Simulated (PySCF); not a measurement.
# Atomic calculation for Md

Md, configuration 1s2 2s2 2p6 3s2 3p6 3d10 4s2 4p6 4d10 4f14 5s2 5p6 5d10 5f13 6s2 6p6 7s2, multiplicity 2. Computed at this level: unrestricted M06-2X, cc-pVDZ-X2C, spin-free X2C-1e, Gaussian nucleus (PySCF).

## Output (extracts)
```
damping factor = 0
level_shift factor = 0
DIIS = <class 'pyscf.scf.diis.CDIIS'>
diis_start_cycle = 1
diis_space = 10
diis_damp = 0
SCF conv_tol = 1e-09
SCF conv_tol_grad = None
number electrons alpha = 51  beta = 50
XC functionals = M062X
    Y. Zhao and D. G. Truhlar.,  Theor. Chem. Acc. 120, 215 (2008)
    Y. Zhao and D. G. Truhlar.,  Theor. Chem. Acc. 120, 215 (2008)
cycle= 1 E= -35649.4033920711  delta_E= -0.0247  |g|= 0.112  |ddm|= 0.802
cycle= 2 E= -35649.4021937244  delta_E= 0.0012  |g|= 0.145  |ddm|= 0.128
cycle= 3 E= -35649.4047623794  delta_E= -0.00257  |g|= 0.0198  |ddm|= 0.065
cycle= 4 E= -35649.4048174164  delta_E= -5.5e-05  |g|= 0.000599  |ddm|= 0.00987
cycle= 5 E= -35649.4048177724  delta_E= -3.56e-07  |g|= 0.000158  |ddm|= 0.00326
cycle= 6 E= -35649.4048177898  delta_E= -1.74e-08  |g|= 4.2e-05  |ddm|= 0.000705
cycle= 7 E= -35649.4048177914  delta_E= -1.64e-09  |g|= 3.17e-06  |ddm|= 0.000307
cycle= 8 E= -35649.4048177915  delta_E= -5.82e-11  |g|= 7.45e-07  |ddm|= 2.59e-05
converged SCF energy = -35649.4048177915  <S^2> = 0.75100461  2S+1 = 2.0010044
```

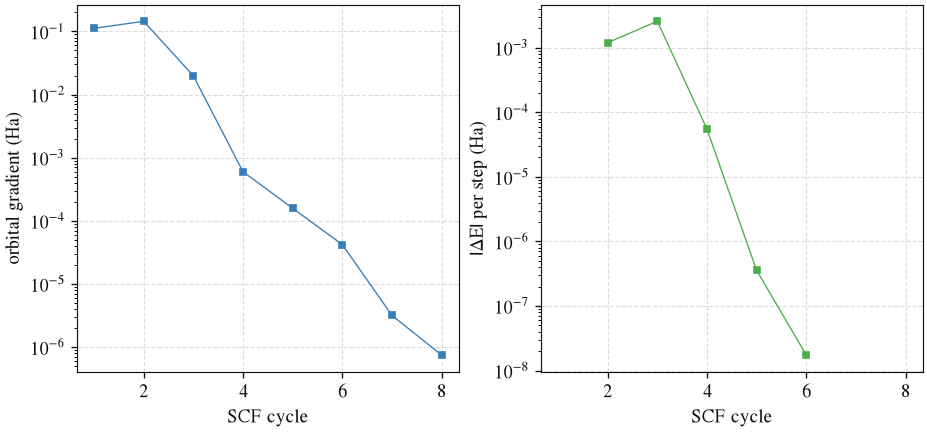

Figure 1. Convergence: orbital gradient and change of the energy from step to step (the smallest changes aren't drawn) against the SCF cycle. The residual falls almost steadily, with no more than small rises or pauses. It goes from 0.11 to 7.5×10⁻⁷ in 8 steps.

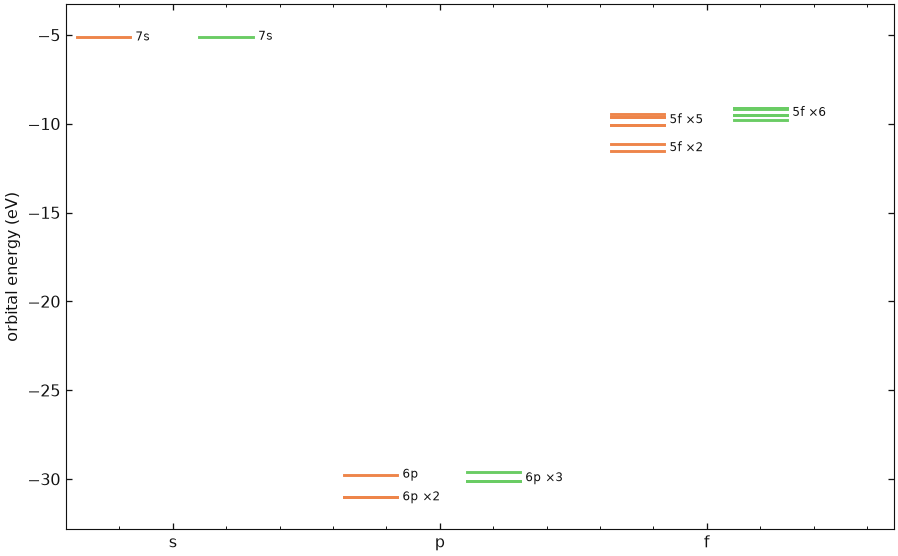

Figure 2. Orbital energies of the mean field, from the top down to −31.0 eV, by angular momentum, α spin at the left of each column and β at the right; ×n counts the orbitals under one label. The highest filled orbital is 7s β at −5.09 eV, the lowest empty one p α at 0.0316 eV.

## Input file
```python
from pyscf import gto, scf, dft, mp, cc
import basis_set_exchange as bse
mol = gto.M(atom="Md 0 0 0", charge=0, spin=1, symmetry="D2h",
            basis=gto.basis.parse(bse.get_basis("cc-pVDZ-X2C", elements=["Md"], fmt="nwchem")),
            nucmod="G")
mf = dft.UKS(mol, xc="M062X").sfx2c1e()
mf.irrep_nelec = {'Ag': (13, 13), 'B1g': (3, 3), 'B2g': (3, 3), 'B3g': (3, 3), 'Au': (2, 2), 'B1u': (9, 9), 'B2u': (9, 9), 'B3u': (9, 8)}
mf.kernel()
```

The script is an equivalent of what the driver set up; the driver started from orbitals of its own, so the log can be shorter than this script's would be, and it computed the properties (radii, ⟨L²⟩, response) afterwards. It held the occupations shell by shell, which the script's counts by irreducible representation don't always enforce.

## Results in brief

```
      quantity                      value
       outcome                  converged
  total energy        −35649.4048 hartree
          ⟨S²⟩                      0.751
          ⟨L²⟩                      12.02
SCF iterations                          8
      hardware  1 CPU thread, shared host
      CPU time     11 s (integrals apart)
```
